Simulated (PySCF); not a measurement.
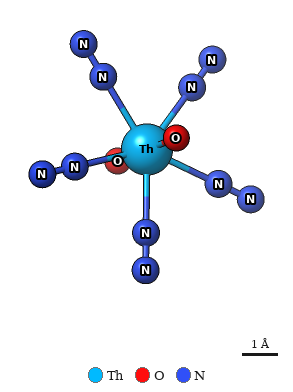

ThN₁₀O₂, before the relaxation. Style: ball-and-stick. Shown at a tilt.

Level of theory: PySCF, RKS BP86, Th Stuttgart RSC 1997 with ECP60, O def2-SVP, N def2-SVP; non-relativistic Hamiltonian with scalar-relativistic core potentials; density fitting.

Input
```
mol = gto.M(atom='''
Th     0.00000    -0.00000    -0.00000
O      0.00000    -0.00000     1.83960
O     -0.00000     0.00000    -1.83960
N      2.46961    -0.00002    -0.00000
N      3.57961    -0.00003    -0.00000
N      0.76317     2.34874     0.00000
N      1.10619     3.40440     0.00000
N     -1.99795     1.45162     0.00000
N     -2.89595     2.10407     0.00000
N     -1.99797    -1.45159    -0.00000
N     -2.89598    -2.10402    -0.00000
N      0.76313    -2.34875    -0.00000
N      1.10613    -3.40442    -0.00000''',
    basis={'Th': 'Stuttgart RSC 1997', 'O': 'def2-SVP', 'N': 'def2-SVP'},
    ecp={'Th': 'Stuttgart RSC 1997'},
    charge=0, spin=0)
mf = dft.RKS(mol, xc='B88,P86')
mf.grids.atom_grid = (50, 194)  # f atoms: at least (60, 302), unpruned
mf = mf.density_fit()  # Th AutoAux, O def2-universal-JKFIT, N def2-universal-JKFIT
mf.conv_tol = 1e-08; mf.max_cycle = 55
mf.kernel(dm0)
# quasi-Newton relaxation in Cartesian coordinates to a largest gradient under 0.00045 Eh/bohr, steps kept in the point group
```

Run as
```bash
OMP_NUM_THREADS=4 python run.py
```

> Predict the outcome.

The largest moves after the best rigid fit, 0.37 Å, are those of N5, N7, N9, N11 and N13. By element the largest moves are N 0.37 Å, O 0.09 Å. Th stays in place. Some distances before and after: Th1–N10 2.470 → 2.836 Å, Th1–O2 1.840 → 1.933 Å, N10–N11 1.110 → 1.114 Å. The energy falls by 1.573 eV in 8 geometry steps. Largest force component: 3.5 eV/Å at the start, 0.0055 eV/Å at the end.

Final geometry:

```xyz
13

Th    0.0000    0.0000    0.0000
O     0.0000    0.0000    1.9329
O     0.0000    0.0000   -1.9329
N     2.8361    0.0000    0.0000
N     3.9505    0.0000    0.0000
N     0.8764    2.6973    0.0000
N     1.2208    3.7572    0.0000
N    -2.2945    1.6671    0.0000
N    -3.1960    2.3221    0.0000
N    -2.2945   -1.6670    0.0000
N    -3.1961   -2.3220    0.0000
N     0.8764   -2.6974    0.0000
N     1.2207   -3.7572    0.0000
```

After the run, drawn alike:

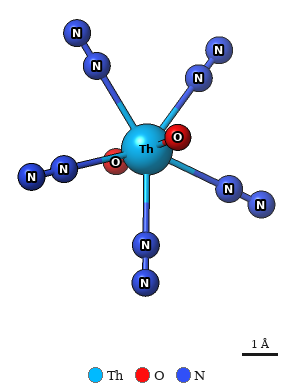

Cost: the PySCF run behind this (13 atoms in its input) took 2.7 min of wall time on 4 threads of Arm Neoverse V1. The host was shared with other jobs.
